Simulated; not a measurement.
# Geometry relaxation, with input and output: BH4ClO2

The run: geometry relaxation of BH4ClO2. Method and program: RKS PBE0-D4/6-31G*.

The input holds or restrains some coordinates. It belongs to a series of runs on one base structure; here: pulled along the bonds that form and break, towards end A. Figures and captions count atoms from 1; the log counts them from 0 in places.

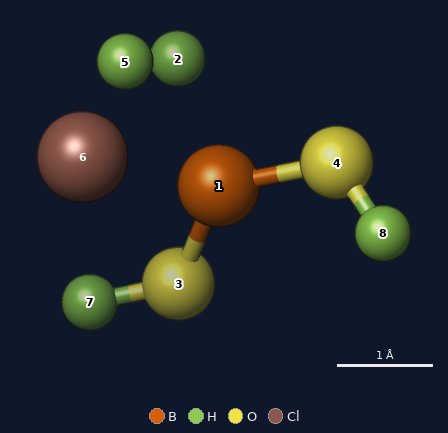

*The structure as given in the input (ball-and-stick view, seen at a tilt; atoms are numbered from 1 in the order of the input).*

Bond lengths as drawn: B–O 1.34 Å and H–O 0.95 to 0.96 Å.

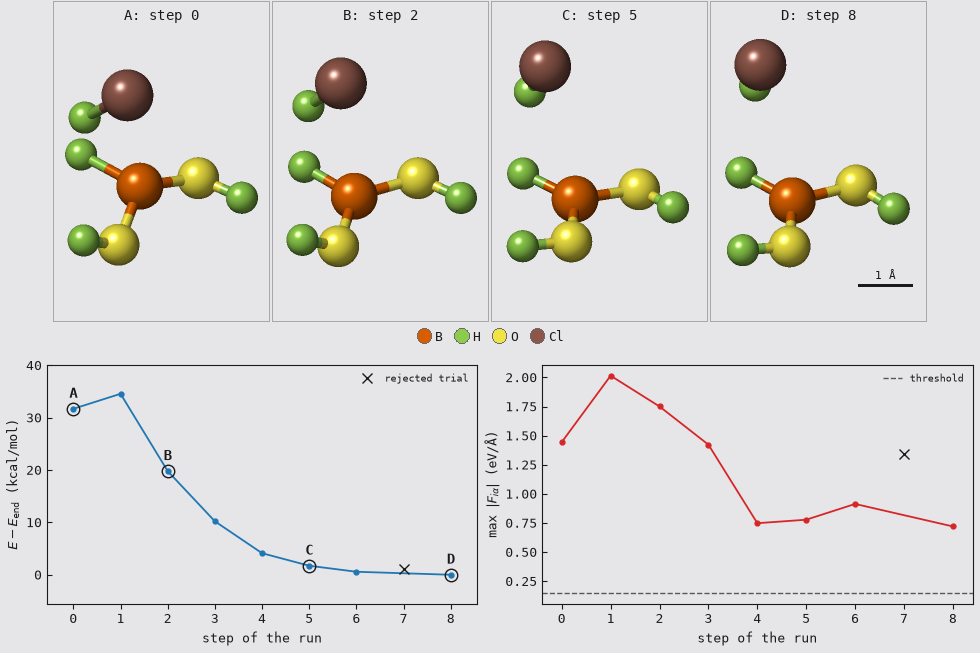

*Frames of the restrained relaxation (ball-and-stick view, seen at a tilt) above the curves, on which the letters mark them (the first geometry is step 0 here and step 1 in the log).*

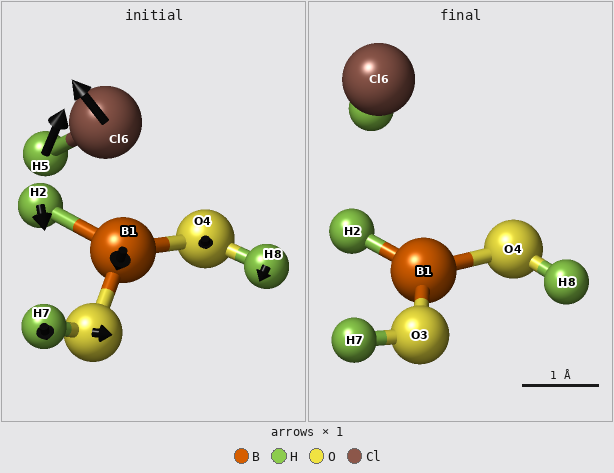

*Before (left) and after (right) the restrained relaxation, at one scale (ball-and-stick view, seen at a tilt). The black arrows give the displacements, at true length.*

H5 moves most after the best rigid fit: 0.76 Å. By element the largest moves are H 0.76 Å, Cl 0.74 Å, B 0.44 Å, O 0.28 Å. Among the contacts that change: H5–Cl6 1.759 → 1.308 Å, B1–H2 1.518 → 1.176 Å, B1–O3 1.337 → 1.358 Å, O4–H8 0.958 → 0.970 Å. New bonds form: B1–H2 (1.52 → 1.18 Å), H5–Cl6 (1.76 → 1.31 Å). Among the angles that change: H2–B1–O4 103.0° → 117.6°, H2–B1–O3 112.4° → 122.9°, O3–B1–O4 127.8° → 119.5°. Over 8 geometry steps the energy falls by 31.7 kcal/mol. The largest force component goes from 1.4 to 0.72 eV/Å. The line search rejected the trial step at point 7 (counted from 0) and went back. (Atoms are counted from 1 in the order of the input.)

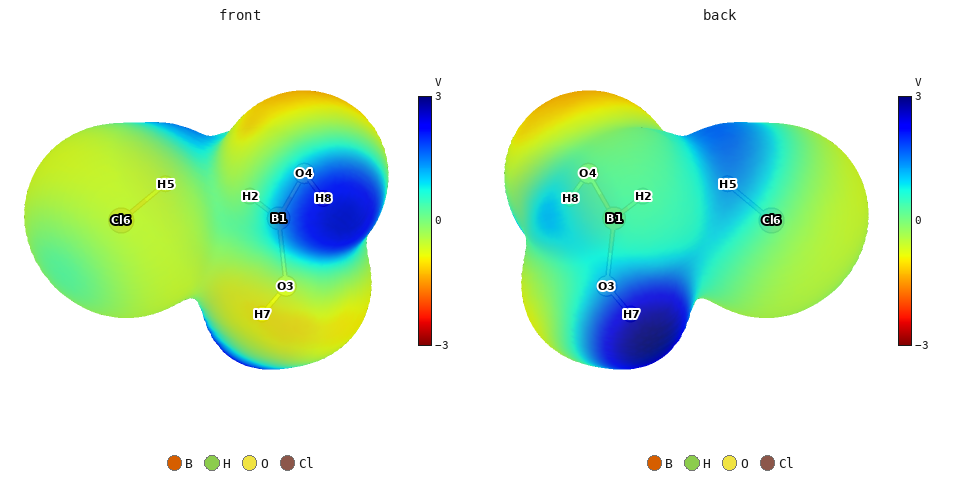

*The molecular electrostatic potential painted on the density surface at 0.002 e/bohr³, seen at a tilt and from behind; red is negative and blue positive.*

A positive charge is drawn to the negative regions and a negative charge to the positive ones.

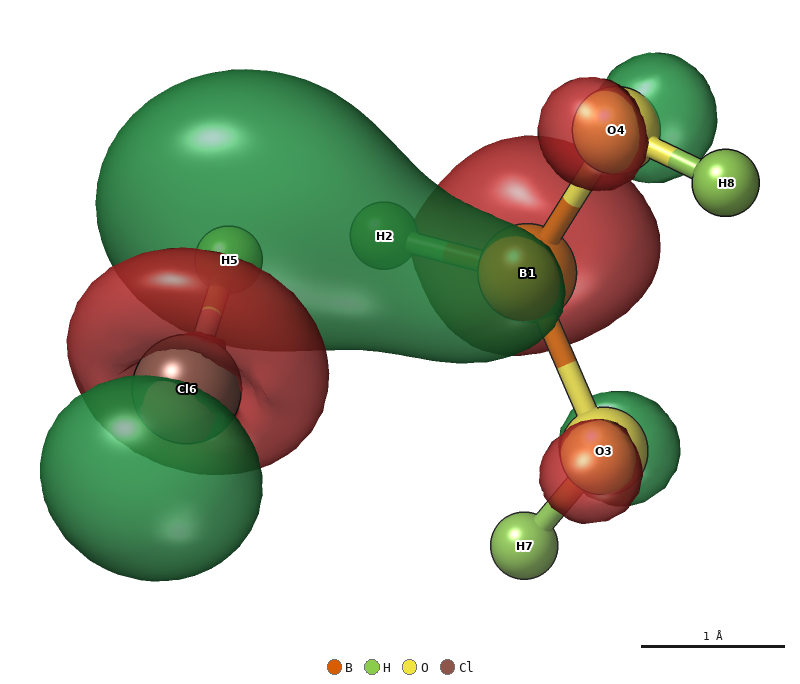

*The LUMO at ±0.15 Å⁻³ᐟ² (green and red are the two phases), seen at a tilt.*

Its weight (Hirshfeld) is mainly on Cl6 (35 %), H5 (25 %) and B1 (20 %). Its energy is 0.30 eV.

The input that produced these results follows, with the program's output.

## Input file
```yaml
crystal:
  periodic: [false, false, false]
  atoms:
    - { symbol: B, position_ang: [-0.1183, -0.1505, -0.1554] }
    - { symbol: H, position_ang: [1.3012, -0.688, -0.1147] }
    - { symbol: O, position_ang: [-0.3199, 0.6807, -1.1828] }
    - { symbol: O, position_ang: [-0.853, -1.212, 0.1969] }
    - { symbol: H, position_ang: [1.3138, -0.1088, 0.6734] }
    - { symbol: Cl, position_ang: [0.3628, 1.0513, 1.5928] }
    - { symbol: H, position_ang: [0.1182, 1.5292, -1.1916] }
    - { symbol: H, position_ang: [-1.8048, -1.102, 0.1813] }
basis:
  gaussian: { orbitals: "6-31G*" }
hamiltonian:
  xc: pbe0
  dispersion: d4
relax:
  f_tol: 0.15
  max_steps: 25
  restrain:
    - { distance: [0, 5], at: 3.16, k: 30.0 }
    - { distance: [4, 1], at: 1.92, k: 30.0 }
    - { distance: [0, 1], at: 1.15, k: 30.0 }
    - { distance: [4, 5], at: 1.33, k: 30.0 }
output:
  orbitals: {}
```

Run as:
```bash
dft run input.yaml --threads 1 --pin off --max-ram 2048MiB --backend cpu --events-out ev --progress --plain --runs-dir out
```

## Output
```
The last accepted step is kept in [file] (removed where the run ends without a failure and the disk answers)
Engine: dft, x86_64-unknown-linux-gnu
Functional definition: PBE0
  parameter a = 0.25
  parameter kappa = 0.804
  parameter beta = 0.06672455060314922
  exchange = (1 - a)*pbe_x(kappa = kappa, mu = beta*pi^2/3) + a*exact_x
  correlation = pbe_c(beta = beta)
760 factors; integrals over basis functions are off by at most 5.5e-4 eV
mean field evaluation 1: about -17343.5343 eV, gradient 5.7e1 eV
mean field evaluation 2: about -17338.1214 eV, gradient 8.0e1 eV
mean field evaluation 4: about -17349.0018 eV, gradient 2.0e0 eV
mean field evaluation 8: about -17349.0285 eV, gradient 2.8e-2 eV
mean field -17349.02848293 eV, -637.5650371537 hartree, gradient 6.3e-5 eV, S^2 0.000000; 0 other end points of the search recorded, 0 dependent functions left out
the calculation of the forces begins
reference -17349.02850057 eV, -637.5650378021 hartree; 21, 21 occupied and 51, 51 virtual orbitals, 760 factors
relax step   1: F+E_penalty+E_count = -17349.14764146 eV  Δ(F+E_penalty+E_count) = +0.000e0 eV  max|allowed force component| = 1.444e0 eV/Å  E_restraint = 32.65272028 eV  max|allowed force component, restraints' pulls added| = 2.805e1 eV/Å  Δτ_max = 0.0000 Å  (24 SCF iters, accepted)
  distance B 0 - Cl 5 = 2.1753 Å
  distance H 4 - H 1 = 0.9781 Å
  distance B 0 - H 1 = 1.5184 Å
  distance H 4 - Cl 5 = 1.7594 Å
these checks for a lower state are left out or cut short: starts, cluster_reference, orbital_swaps, neighbouring_geometries, increment
760 factors; integrals over basis functions are off by at most 5.6e-4 eV
mean field evaluation 16: about -17348.8834 eV, gradient 1.3e0 eV
mean field -17348.91327996 eV, -637.5608035226 hartree, gradient 8.7e-6 eV, S^2 0.000000; 0 other end points of the search recorded, 0 dependent functions left out
[... from here on the field's lines of each further geometry are left out, up to the last ...]
relax step   2: F+E_penalty+E_count = -17349.02337463 eV  Δ(F+E_penalty+E_count) = +1.243e-1 eV  max|allowed force component| = 2.014e0 eV/Å  E_restraint = 15.96081390 eV  max|allowed force component, restraints' pulls added| = 2.021e1 eV/Å  Δτ_max = 0.1950 Å  (34 SCF iters, accepted)
relax step   3: F+E_penalty+E_count = -17349.66370447 eV  Δ(F+E_penalty+E_count) = -6.403e-1 eV  max|allowed force component| = 1.750e0 eV/Å  E_restraint = 5.22168463 eV  max|allowed force component, restraints' pulls added| = 1.200e1 eV/Å  Δτ_max = 0.1949 Å  (33 SCF iters, accepted)
relax step   4: F+E_penalty+E_count = -17350.07907793 eV  Δ(F+E_penalty+E_count) = -4.154e-1 eV  max|allowed force component| = 1.422e0 eV/Å  E_restraint = 0.40855693 eV  max|allowed force component, restraints' pulls added| = 3.232e0 eV/Å  Δτ_max = 0.1962 Å  (29 SCF iters, accepted)
relax step   5: F+E_penalty+E_count = -17350.34321454 eV  Δ(F+E_penalty+E_count) = -2.641e-1 eV  max|allowed force component| = 7.481e-1 eV/Å  E_restraint = 0.02722646 eV  max|allowed force component, restraints' pulls added| = 5.973e-1 eV/Å  Δτ_max = 0.1943 Å  (28 SCF iters, accepted)
relax step   6: F+E_penalty+E_count = -17350.44700534 eV  Δ(F+E_penalty+E_count) = -1.038e-1 eV  max|allowed force component| = 7.781e-1 eV/Å  E_restraint = 0.01468402 eV  max|allowed force component, restraints' pulls added| = 6.279e-1 eV/Å  Δτ_max = 0.2000 Å  (32 SCF iters, accepted)
relax step   7: F+E_penalty+E_count = -17350.49681098 eV  Δ(F+E_penalty+E_count) = -4.981e-2 eV  max|allowed force component| = 9.135e-1 eV/Å  E_restraint = 0.01577620 eV  max|allowed force component, restraints' pulls added| = 7.566e-1 eV/Å  Δτ_max = 0.2000 Å  (28 SCF iters, accepted)
relax step   8: F+E_penalty+E_count = -17350.47586004 eV  Δ(F+E_penalty+E_count) = +2.095e-2 eV  max|allowed force component| = 1.342e0 eV/Å  E_restraint = 0.02150350 eV  max|allowed force component, restraints' pulls added| = 1.342e0 eV/Å  Δτ_max = 0.0712 Å  (28 SCF iters, rejected (line search))
the calculation of the forces begins
reference -17350.42714777 eV, -637.6164371385 hartree; 21, 21 occupied and 51, 51 virtual orbitals, 760 factors
relax step   9: F+E_penalty+E_count = -17350.52166083 eV  Δ(F+E_penalty+E_count) = -2.485e-2 eV  max|allowed force component| = 7.202e-1 eV/Å  E_restraint = 0.01781069 eV  max|allowed force component, restraints' pulls added| = 1.342e-1 eV/Å  Δτ_max = 0.0347 Å  (28 SCF iters, accepted)
  distance B 0 - Cl 5 = 3.1652 Å
  distance H 4 - H 1 = 1.9233 Å
  distance B 0 - H 1 = 1.1759 Å
  distance H 4 - Cl 5 = 1.3081 Å
760 factors; integrals over basis functions are off by at most 6.6e-4 eV
mean field -17350.42712931 eV, -637.6164364602 hartree, gradient 1.3e-5 eV, S^2 0.000000; 1 other end points of the search recorded, 0 dependent functions left out
the calculation of the forces begins
reference -17350.42714777 eV, -637.6164371385 hartree; 21, 21 occupied and 51, 51 virtual orbitals, 760 factors
Total energy: -17350.52167929 eV, -637.6199111078 hartree
Atom 0 at    -0.048128    -0.423694    -0.488996 Å, force    -0.720189     0.034380    -0.126818 eV/Å
Atom 1 at     1.109292    -0.593860    -0.370429 Å, force     0.706665    -0.186818    -0.034726 eV/Å
Atom 2 at    -0.573732     0.650062    -1.133918 Å, force    -0.081553     0.085802    -0.070441 eV/Å
Atom 3 at    -0.877230    -1.343259     0.061663 Å, force    -0.073505     0.105081    -0.022984 eV/Å
Atom 4 at     1.186697     0.163454     1.395772 Å, force    -0.115807     0.559744     0.360156 eV/Å
Atom 5 at     0.910686     1.295985     1.989242 Å, force     0.193803    -0.423232    -0.109719 eV/Å
Atom 6 at     0.086404     1.294389    -1.410778 Å, force     0.041418    -0.040752    -0.003091 eV/Å
Atom 7 at    -1.793988    -1.043177    -0.042657 Å, force     0.049169    -0.134205     0.007623 eV/Å
Dipole moment:     0.017289     0.062110    -0.325298 e Å
```

## Trajectory as extended XYZ (Å, eV, eV/Å), 9 frames, from step=1 to step=9
```
8
Properties=species:S:1:pos:R:3:forces:R:3 step=1 energy=-17349.14764
B    -0.1183   -0.1505   -0.1554    0.6589   0.6360   1.2970
H     1.3012   -0.6880   -0.1147   -0.0902   0.6553   0.8488
O    -0.3199    0.6807   -1.1828   -0.3270  -0.2483  -0.8273
O    -0.8530   -1.2120    0.1969    0.3419  -0.7730   0.0518
H     1.3138   -0.1088    0.6734   -0.5264  -0.9156  -1.4441
Cl    0.3628    1.0513    1.5928   -0.1049   0.0956  -0.0732
H     0.1182    1.5292   -1.1916    0.2659   0.2937   0.2610
H    -1.8048   -1.1020    0.1813   -0.2182   0.2564  -0.1139
8
Properties=species:S:1:pos:R:3:forces:R:3 step=2 energy=-17349.02338
B    -0.0806   -0.2500   -0.2690    2.0145  -0.8294  -0.2356
H     1.2396   -0.7476   -0.2284   -0.9591   0.9785   0.6533
O    -0.3283    0.6788   -1.2002   -0.7909   0.3166  -0.4090
O    -0.8558   -1.2305    0.1928   -0.1108  -0.5814   0.1805
H     1.2696    0.0175    0.8152   -1.3890   0.8325   0.2970
Cl    0.4402    1.1013    1.6952    1.2184  -0.8864  -0.5474
H     0.1212    1.5276   -1.1867    0.2541  -0.1324   0.1864
H    -1.8059   -1.0971    0.1809   -0.2372   0.3019  -0.1253
8
Properties=species:S:1:pos:R:3:forces:R:3 step=3 energy=-17349.66370
B    -0.0380   -0.3698   -0.4084    1.5337  -0.2796  -0.4300
H     1.1757   -0.7906   -0.3229   -0.7776   0.6092   0.1206
O    -0.3446    0.6849   -1.2029   -1.0292  -0.1238  -0.0307
O    -0.8599   -1.2385    0.1971   -0.1043  -0.5010  -0.1244
H     1.2331    0.1445    0.9585   -1.4051   1.7503   1.5048
Cl    0.5155    1.1370    1.7822    1.6115  -1.4439  -1.0021
H     0.1269    1.5236   -1.1834    0.3510  -0.4145   0.1219
H    -1.8087   -1.0911    0.1796   -0.1799   0.4034  -0.1601
8
Properties=species:S:1:pos:R:3:forces:R:3 step=4 energy=-17350.07908
B    -0.0114   -0.4844   -0.5572   -0.7138   1.4223   0.6890
H     1.1134   -0.8160   -0.4050    0.7218  -0.1805  -0.2679
O    -0.3771    0.6828   -1.1957   -0.7680  -0.7495   0.0830
O    -0.8615   -1.2461    0.1856    0.2318  -0.5066  -0.7242
H     1.2074    0.2701    1.1070   -0.5485   0.7755   0.8256
Cl    0.6003    1.1734    1.8773    0.7223  -0.5505  -0.3942
H     0.1386    1.4992   -1.1852    0.3515  -0.6787  -0.0152
H    -1.8097   -1.0790    0.1731    0.0030   0.4680  -0.1962
8
Properties=species:S:1:pos:R:3:forces:R:3 step=5 energy=-17350.34322
B    -0.0163   -0.4621   -0.5294   -0.6184   0.0605   0.1878
H     1.1172   -0.7927   -0.4299    0.6334   0.0150   0.0033
O    -0.4317    0.6479   -1.1863   -0.5738   0.4159   0.0135
O    -0.8779   -1.3022    0.0983    0.0492  -0.2461  -0.1232
H     1.1572    0.3030    1.1629   -0.2718   0.6467   0.7481
Cl    0.7333    1.2336    2.0055    0.4031  -0.5679  -0.5111
H     0.1322    1.4317   -1.2480    0.1797  -0.5973  -0.0707
H    -1.8140   -1.0594    0.1267    0.1986   0.2732  -0.2478
8
Properties=species:S:1:pos:R:3:forces:R:3 step=6 energy=-17350.44701
B    -0.0555   -0.4760   -0.4635   -0.5292   0.1683  -0.6109
H     1.1039   -0.6499   -0.4005    0.7781  -0.3114   0.0739
O    -0.5592    0.6568   -1.0324    0.3759   0.3423  -0.1814
O    -0.9132   -1.4235   -0.0202   -0.2910   0.6279   0.2558
H     1.2317    0.2899    1.2711   -0.1756   0.5421   0.4742
Cl    0.8289    1.2983    2.0065    0.2869  -0.4351  -0.2326
H     0.1374    1.2660   -1.3408   -0.4385  -0.3485   0.2663
H    -1.7741   -0.9617   -0.0204   -0.0067  -0.5856  -0.0454
8
Properties=species:S:1:pos:R:3:forces:R:3 step=7 energy=-17350.49681
B    -0.0474   -0.4344   -0.4915   -0.7001   0.1286  -0.1982
H     1.1097   -0.5892   -0.3801    0.7861  -0.2468  -0.0377
O    -0.5788    0.6500   -1.1184    0.1060   0.1957  -0.1439
O    -0.8754   -1.3643    0.0440   -0.3138   0.3564  -0.0045
H     1.1907    0.1521    1.4102   -0.2109   0.9135   0.5107
Cl    0.8983    1.3085    1.9818    0.2871  -0.7823  -0.2680
H     0.0855    1.2896   -1.4150   -0.1572  -0.2212   0.1236
H    -1.7826   -1.0125   -0.0312    0.2027  -0.3438   0.0180
8
Properties=species:S:1:pos:R:3:forces:R:3 step=8 energy=-17350.47586 accepted=F
B    -0.0515   -0.4017   -0.4730   -0.8126   0.0479  -0.5162
H     1.0991   -0.5830   -0.3626    0.8609  -0.1217   0.0935
O    -0.5684    0.6435   -1.1761   -1.3219  -1.2436   0.6402
O    -0.8790   -1.3206    0.0745    1.2253  -0.3072   0.2370
H     1.1582    0.1555    1.4077   -0.0285   0.3613   0.2664
Cl    0.9577    1.2874    2.0151    0.1086  -0.2309  -0.0228
H     0.0606    1.2840   -1.4240    1.3106   1.2086  -0.5285
H    -1.7767   -1.0652   -0.0616   -1.3424   0.2857  -0.1696
8
Properties=species:S:1:pos:R:3:forces:R:3 step=9 energy=-17350.52166
B    -0.0481   -0.4237   -0.4890   -0.7202   0.0344  -0.1268
H     1.1093   -0.5939   -0.3704    0.7067  -0.1868  -0.0347
O    -0.5737    0.6501   -1.1339   -0.0816   0.0858  -0.0704
O    -0.8772   -1.3433    0.0617   -0.0735   0.1051  -0.0230
H     1.1867    0.1635    1.3958   -0.1158   0.5597   0.3602
Cl    0.9107    1.2960    1.9892    0.1938  -0.4232  -0.1097
H     0.0864    1.2944   -1.4108    0.0414  -0.0408  -0.0031
H    -1.7940   -1.0432   -0.0427    0.0492  -0.1342   0.0076
```

## Results in brief

| quantity | value |
| --- | --- |
| outcome | converged under the restraints of the input |
| total energy | −17350.5217 eV |
| mean-field energy | −17350.4271 eV |
| largest force (length of the vector) at the end, held atoms and coordinates included | 0.732 eV/Å |
| hardware | 1 thread of Intel Xeon @ 2.70GHz, 189 GiB of memory available, shared host |
| wall time | 23 s |
| peak memory | 0.15 GiB |
